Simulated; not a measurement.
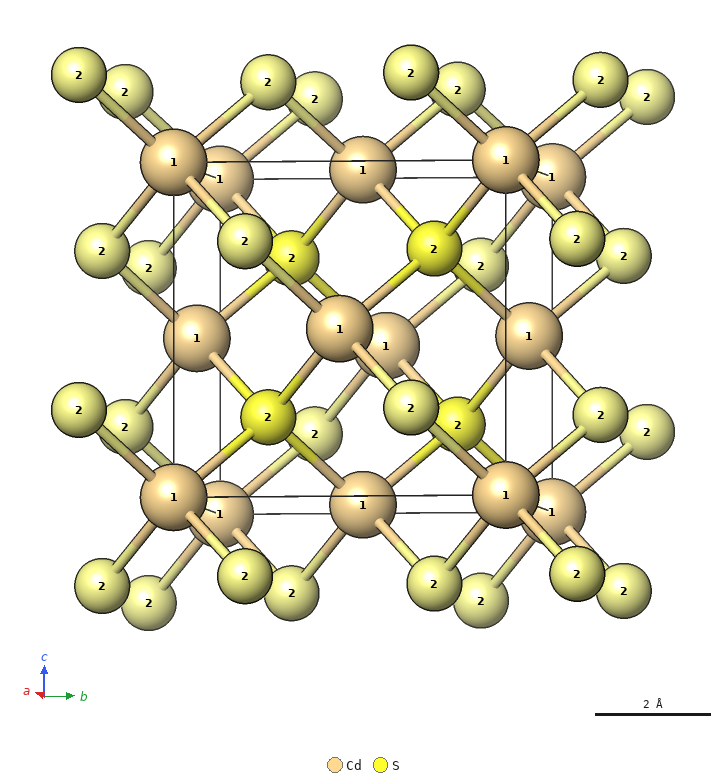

The input geometry (ball-and-stick view of the cell 4 times as large as that of the calculation, set on its symmetry axes, seen at an oblique angle; neighbours outside the cell are drawn fainter; atoms are numbered from 1 in the order of the input). An atom can appear more than once, as a periodic image. Near neighbours in the periodic cell (some may lie outside the picture): Cd has 4 S at 2.55 Å; S has 4 Cd at 2.55 Å.

**Band-structure calculation, with input and output: CdS**

- system: CdS (F-43m, 2 atoms in the cell)
- method: DFT, PBE, plane waves, PAW, no spin polarisation

The structure was built on a prototype by a generator. The geometry comes from this level: r2SCAN (a point of a series of strains). Figures and captions count atoms from 1; the log counts them from 0 in places.

The input
```yaml
crystal:
  lattice:
    - [0.0, 2.939214843, 2.939214843]
    - [2.939214843, 0.0, 2.939214843]
    - [2.939214843, 2.939214843, 0.0]
  atoms:
    - { symbol: Cd, position: [0.0, 0.0, 0.0] }
    - { symbol: S, position: [0.25, 0.25, 0.25] }
kpoints:
  mp_grid: { grid: [8, 8, 8] }
  band_path:
    path:
      - [0.0, 0.0, 0.0]
      - [-0.5, -0.5, 0.0]
      - [-0.375, -0.375, 0.25]
      - [-0.375, 0.0, 0.375]
      - [0.0, 0.0, 0.5]
      - [-0.5, -0.25, 0.25]
    npoints: 1
hamiltonian:
  xc: pbe
scf:
  occupations: { method: fermi_dirac, width: 0.02 }
  n_extra_bands: 4
output:
  forces: true
  stress: true
  eigenvalues: true
  write_density: true
  write_potential: true
  elf: true
  volumetric_format: npy
```

Run as:
```bash
dft run input.yaml --threads 2 --pin off --max-ram 28569MiB --backend cpu --events-out ev --progress --plain --runs-dir out
```

Log
```
scf.n_extra_bands = 4 over 13 filled bands (N_el = 26.0): the run solves 17 bands
Engine: dft, x86_64-unknown-linux-gnu
Pseudopotentials: kind: paw
Pseudopotential: Cd, paw, valence charge 20, recommended cutoff 420 eV (normal), Cd.paw
Pseudopotential: S, paw, valence charge 6, recommended cutoff 420 eV (normal), S.paw
Functional definition: PBE
  parameter kappa = 0.804
  parameter beta = 0.06672455060314922
  exchange = pbe_x(kappa = kappa, mu = beta*pi^2/3)
  correlation = pbe_c(beta = beta)
Crystal: 2 atoms, lattice volume = 50.784 Å³
Basis set: ecut = 420 eV, 965 PW (Γ), exchange–correlation on 60×60×60 points (8 copies of the dense FFT grid, shifted against one another)
Bands: 17, of which v1, the nominal top of the filled ones, is band 13 counted from 1 (12 counted from 0)
Symmetry: 24 space group operations
Space group: F-43m (ITA 216), of the structure as read, at distance tolerance 3.7e-5 Å
k-points: 29 of 512 (time reversal used)
Non-local potential: Cd, projectors of the file, l = 0: 3, l = 1: 2, l = 2: 2, l = 3: 1
Non-local potential: S, projectors of the file, l = 0: 2, l = 1: 2, l = 2: 2
PAW form: soft (Blöchl's): semilocal exchange-correlation on the pseudo side does not see the compensation charge
PAW one-centre angular grid: Cd, 590 points (default); XC on 64 Gauss nodes
PAW one-centre angular grid: S, 110 points (default); XC on 64 Gauss nodes
Initial density: superposition of atomic densities (neutral atoms: chi_scale 0, normalization atom), corrected by the library's trained network
Initial wavefunctions: pseudopotential atomic-orbital guess
Functional: x = pbe(κ = 0.804, μ = 0.2195149727645171), c = pbe(β = 0.06672455060314922)
SCF iter   1: F=—  HF=-9157.822404 eV  |F-HF|=—  |Δ(HF+E_count)|=         —  Δρ=5.86e-4  dr2=2.47e-4  ethr=1.77e-3  ⟨swp⟩=5.9  Hψ=2501  notcnv=0
preconditioner: auto → none  [insulator: Δε(μ)=1.089 eV  Ē_g=12.276 eV  σ=0.020 eV  W_gap=1.00  n_scr=14 (ndim 8)  ℏωp=22.1 eV  f_vac=0.136  D(μ)=0.00/eV (n_scr^D=0)  ε∞_Penn≈4.2]
SCF iter   2: F=—  HF=-9157.823105 eV  |F-HF|=—  |Δ(HF+E_count)|=   7.00e-4  Δρ=3.25e-4  dr2=3.09e-5  ethr=9.50e-7  ⟨swp⟩=2.6  Hψ=1181  notcnv=0
SCF iter   3: F=—  HF=-9157.823119 eV  |F-HF|=—  |Δ(HF+E_count)|=   1.46e-5  Δρ=1.15e-4  dr2=3.12e-6  ethr=1.19e-7  ⟨swp⟩=2.0  Hψ=725  notcnv=0
SCF iter   4: F=—  HF=-9157.823137 eV  |F-HF|=—  |Δ(HF+E_count)|=   1.82e-5  Δρ=3.49e-5  dr2=2.81e-7  ethr=1.20e-8  ⟨swp⟩=2.0  Hψ=754  notcnv=0
iter 5 did not close the SCF: its close was put off for the readings that it lacked (scf_convergence_deferred on its scf_iter line)
SCF iter   5: F=-9157.823140 eV  HF=-9157.823140 eV  |F-HF|=4.70e-8  |Δ(HF+E_count)|=   2.21e-6  Δρ=5.81e-6  dr2=2.23e-8  ethr=1.08e-9  ⟨swp⟩=2.0  Hψ=754  notcnv=0
SCF iter   6: F=-9157.823140 eV  HF=-9157.823140 eV  |F-HF|=2.02e-9  |Δ(HF+E_count)|=   5.82e-8  Δρ=2.46e-6  dr2=2.39e-9  ethr=8.59e-11  ⟨swp⟩=5.1  Hψ=2735  notcnv=0
SCF 1 converged in 6 iterations: F = -9157.823140 eV  dr2 = 2.39e-9
  greatest PAW one-centre occupation: 1.000 electrons in one spin orbital (limit 2), on the Cd atom at site 0 (counted from 0), in its partial waves of l = 0
```

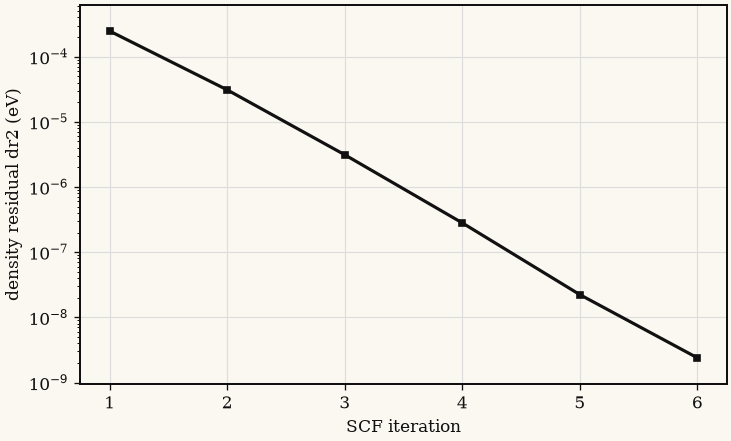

Convergence of the self-consistent field: density residual dr2 against the SCF iteration. The residual falls at every step.

```
NSCF: frozen V_eff on 6 k-points
SCF converged after 6 iterations
Free energy (F): -9157.823140 eV
Harris-Foulkes:  -9157.823140 eV  (|F-HF|=2.02e-9)
Internal energy: -9157.823140 eV  (E = F + TS)
E sigma→0 (E₀):  -9157.823140 eV
Fermi energy:    7.144007 eV
--- Per-component energies (eV) ---
  E_band       = -513.541643
  E_kinetic    = 611.430617
  E_local      = -4046.727570  (includes V_loc(G=0)·N_el)
  E_nonlocal   = 62.170634
  E_hartree    = 1856.906363
  E_xc         = -273.695921
  E_vxc        = -308.839967  (∫ρ·V_xc dr)
  E_paw        = -4683.830619  (= ΣΔE_a)
  E_vpaw       = -545.387205  (= ΣTr[D̂ρ^β])
  E_aug_tail   = 0.000016  (compensation charges beyond the density's cutoff)
  E_ewald      = -2684.076660
  E_smearing   = -0.000000  (= −TS)
  E_closure    = 0.000000  (closes the sum)
  Σ components = -9157.823140   (vs F -9157.823140, Δ=0.00e0)
--- Forces (eV/Å), atoms counted from 1 ---
  atom   1  Cd     0.00000000    -0.00000000    -0.00000000
  atom   2  S     -0.00000000     0.00000000     0.00000000
  max |Σ_I F_I| component: 9.25e-17 eV/Å
--- Stress (GPa, compression-positive) ---
        1.385188       0.000000       0.000000
        0.000000       1.385188       0.000000
       -0.000000       0.000000       1.385188
  P = ⅓ Tr σ = 1.3852 GPa (13.852 kbar)
--- Band table (eV; the first three rows and the last of 29) ---
  k-point 0: bands = ["-94.6702", "-55.7422", "-55.7422", "-55.7422", "-5.6402", "-1.0551", "-1.0551", "-1.0551", "-0.6057", "-0.6057", "6.5852", "6.5852", "6.5852", "7.6805", "13.1155", "13.1155", "13.1155"]
  k-point 1: bands = ["-94.6702", "-55.7423", "-55.7422", "-55.7422", "-5.5809", "-1.0339", "-1.0339", "-1.0023", "-0.6066", "-0.6066", "5.5786", "6.4690", "6.4690", "8.5148", "12.8500", "13.3073", "13.3073"]
  k-point 2: bands = ["-94.6702", "-55.7425", "-55.7423", "-55.7423", "-5.4372", "-0.9881", "-0.9881", "-0.8159", "-0.6016", "-0.6016", "4.1514", "6.2067", "6.2067", "9.3148", "12.8327", "13.6053", "13.6053"]
  k-point 28: bands = ["-94.6702", "-55.7427", "-55.7426", "-55.7425", "-5.1105", "-0.8342", "-0.8190", "-0.6424", "-0.5977", "-0.0129", "2.7997", "4.4246", "4.4823", "11.9096", "12.0187", "13.7639", "14.6202"]
```

File bands.tsv
```
# k_distance	band_0	band_1	band_2	band_3	band_4	band_5	band_6	band_7	band_8	band_9	band_10	band_11	band_12	band_13	band_14	band_15	band_16
# fermi_ev = 7.144007
# lock_threshold_ev = 1e-6
# [0, 0, 0] at k_distance = 0.000000
# [-0.5, -0.5, 0] at k_distance = 1.068854
# [-0.375, -0.375, 0.25] at k_distance = 1.446751
# [-0.375, 0, 0.375] at k_distance = 2.101288
# [0, 0, 0.5] at k_distance = 2.755825
# [-0.5, -0.25, 0.25] at k_distance = 3.511620
# levels_relative_to = fermi_ev
# free_energy_ev = -9157.823140
# largest_residual_norms_ev = 5.226e-4 4.106e-4 4.196e-4 4.886e-4 5.448e-4 2.410e-4 3.035e-4 3.178e-4 2.316e-4 3.776e-4 6.457e-4 1.305e-3 1.470e-3 6.857e-4 6.945e-4 1.207e-3 1.677e-3
0.000000	-101.814182	-62.886237	-62.886237	-62.886237	-12.784177	-8.199100	-8.199100	-8.199100	-7.749709	-7.749709	-0.558758	-0.558758	-0.558758	0.536454	5.971507	5.971507	5.971507
1.068854	-101.814163	-62.886776	-62.886469	-62.886469	-12.252975	-7.991969	-7.872166	-7.872166	-7.668666	-7.327282	-4.404738	-2.355390	-2.355390	3.036981	3.765239	8.537048	10.072265
1.446751	-101.814163	-62.886705	-62.886580	-62.886431	-12.264731	-8.010593	-7.924771	-7.832380	-7.707932	-7.205838	-4.377369	-2.984705	-2.019266	3.680146	4.830297	7.863917	8.395971
2.101288	-101.814163	-62.886705	-62.886580	-62.886431	-12.264731	-8.010593	-7.924771	-7.832380	-7.707932	-7.205838	-4.377369	-2.984705	-2.019266	3.680146	4.830297	7.863917	8.395971
2.755825	-101.814167	-62.886792	-62.886334	-62.886334	-12.378414	-8.085738	-8.085738	-7.714519	-7.714519	-7.390337	-4.815339	-1.276561	-1.276561	2.419432	6.433992	6.433992	6.830055
3.511620	-101.814162	-62.886663	-62.886592	-62.886470	-12.254527	-7.978161	-7.963008	-7.786448	-7.741667	-7.156923	-4.344343	-2.719384	-2.661750	4.765591	4.874648	6.619939	7.476243
```

File rho_z.tsv
```
# z_ang	rho[e/angstrom^3]
# format = dft-planar-average/11
# lattice	0.000000000	2.939214843	2.939214843
# lattice	2.939214843	0.000000000	2.939214843
# lattice	2.939214843	2.939214843	0.000000000
# sites	2
# site	48	0.000000000	0.000000000	0.000000000
# site	16	1.469607421	1.469607421	1.469607421
0.000000	1.498548e0
0.138556	1.462968e0
0.277112	1.310388e0
0.415668	1.089176e0
0.554224	8.557973e-1
0.692780	6.537798e-1
0.831335	5.039025e-1
0.969891	4.059350e-1
1.108447	3.471622e-1
1.247003	3.117125e-1
1.385559	2.862503e-1
1.524115	2.616124e-1
1.662671	2.330603e-1
1.801227	2.003746e-1
1.939783	1.666184e-1
2.078339	1.356496e-1
2.216895	1.101831e-1
2.355451	9.128720e-2
2.494006	7.895358e-2
2.632562	7.313888e-2
2.771118	7.464232e-2
2.909674	8.582044e-2
3.048230	1.123256e-1
3.186786	1.658740e-1
3.325342	2.641894e-1
3.463898	4.239928e-1
3.602454	6.488252e-1
3.741010	9.187503e-1
3.879566	1.188789e0
4.018122	1.399564e0
```

File v_z.tsv
```
# z_ang	v_es[eV]	v_tot[eV]
# format = dft-planar-average/11
# xc	pbe
# density_cutoff_ev	1680
# datasets	Cd=:simpson_from_first_knot:soft	S=:simpson_from_first_knot:soft
# lattice	0.000000000	2.939214843	2.939214843
# lattice	2.939214843	0.000000000	2.939214843
# lattice	2.939214843	2.939214843	0.000000000
# sites	2
# site	48	0.000000000	0.000000000	0.000000000
# site	16	1.469607421	1.469607421	1.469607421
0.000000	2.501217e0	-9.046792e0
0.138556	1.792191e0	-1.004100e1
0.277112	1.053441e0	-1.089723e1
0.415668	4.521711e-1	-1.148647e1
0.554224	1.773728e-1	-1.167598e1
0.692780	3.089215e-1	-1.141005e1
0.831335	7.984440e-1	-1.069852e1
0.969891	1.539046e0	-9.617210e0
1.108447	2.411492e0	-8.304909e0
1.247003	3.306187e0	-6.891286e0
1.385559	4.191120e0	-5.442996e0
1.524115	5.177848e0	-3.892532e0
1.662671	6.367698e0	-2.166857e0
1.801227	7.678147e0	-3.524833e-1
1.939783	8.890000e0	1.371211e0
2.078339	9.796634e0	2.784418e0
2.216895	1.033687e1	3.771398e0
2.355451	1.058655e1	4.408262e0
2.494006	1.062281e1	4.706606e0
2.632562	1.047415e1	4.651232e0
2.771118	1.015036e1	4.347620e0
2.909674	9.606007e0	3.689819e0
3.048230	8.823956e0	2.507209e0
3.186786	7.896132e0	9.632717e-1
3.325342	6.943859e0	-7.009302e-1
3.463898	6.045890e0	-2.363361e0
3.602454	5.224842e0	-3.940755e0
3.741010	4.474266e0	-5.412306e0
3.879566	3.782130e0	-6.768486e0
4.018122	3.141276e0	-7.969925e0
```

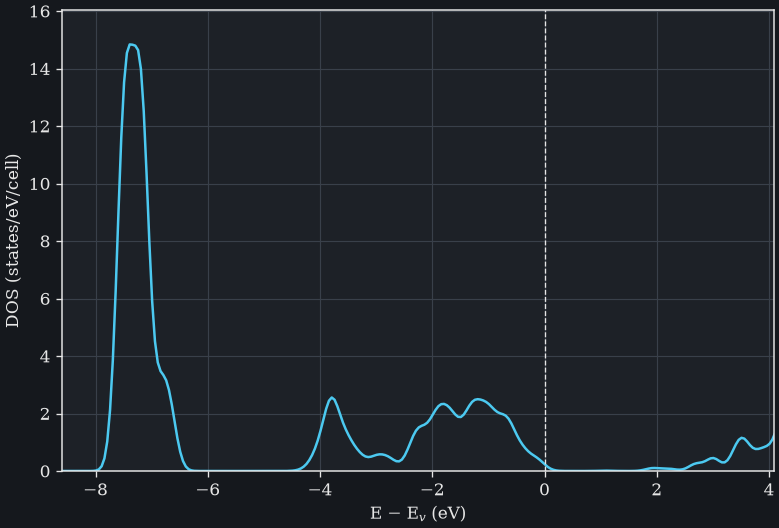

Density of states (the curve is built from the levels of the k mesh with Gaussians 0.3 eV wide, which also blur the band edges), with energies from the valence-band top. There is a gap of 1.10 eV on the k-point mesh. Small ripples come from the finite k-point mesh.

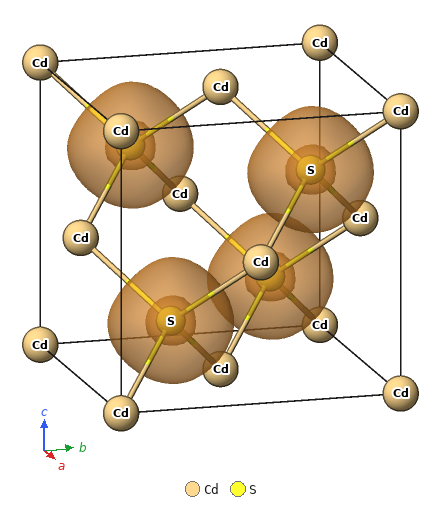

Isosurface of the electron localisation function at 0.65 (orange), seen slightly off an axis. Only the valence region is drawn (cores and ρ < 0.01 e/Å³ removed). Sticks mark near contacts. The outline is the cell set on symmetry axes. Profiles from the grid: Cd–S (2.55 Å): the ELF is about 0.30 at the midpoint. Core electrons are frozen (PAW), so the fields are smoothed inside the atomic spheres.

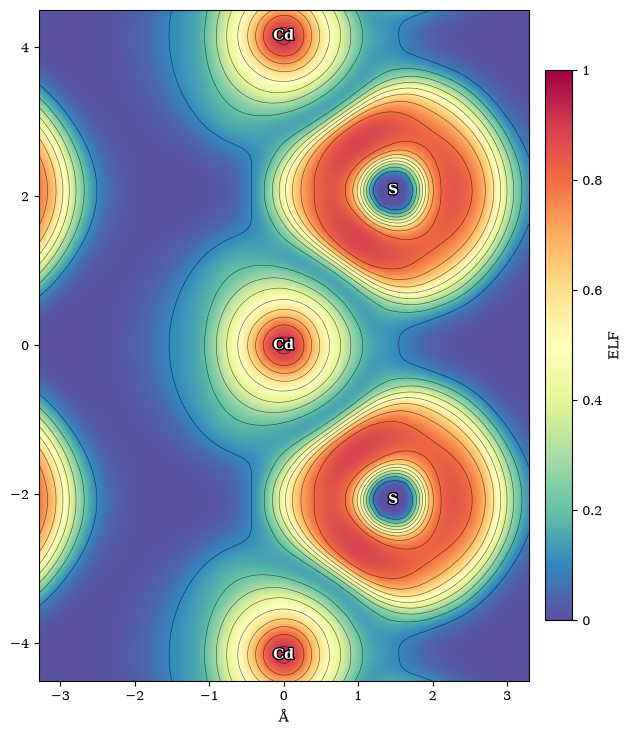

ELF on the (110) plane of the conventional cell. The section cuts through Cd and S sites. Cd–S (2.55 Å): the ELF is about 0.30 at the midpoint. The strong features right at Cd lie inside the PAW spheres (semicore, d or f shells) and say nothing about bonding.

Key numbers

| quantity | value |
| --- | --- |
| outcome | converged |
| space group (tolerance 0.01 Å) | F-43m (216) |
| electrons treated | 26 |
| free energy | −9157.8231 eV |
| Fermi energy | 7.144 eV |
| gap on the k-point mesh | 1.10 eV |
| pressure | 1.39 GPa |
| largest force (length of the vector) | under 0.001 eV/Å |
| hardware | 2 threads of AMD EPYC (Zen 3), 396 GiB of memory available, shared host |
| wall time | 1 s (CPU time 1.9 s) |
| peak memory | 0.46 GiB |
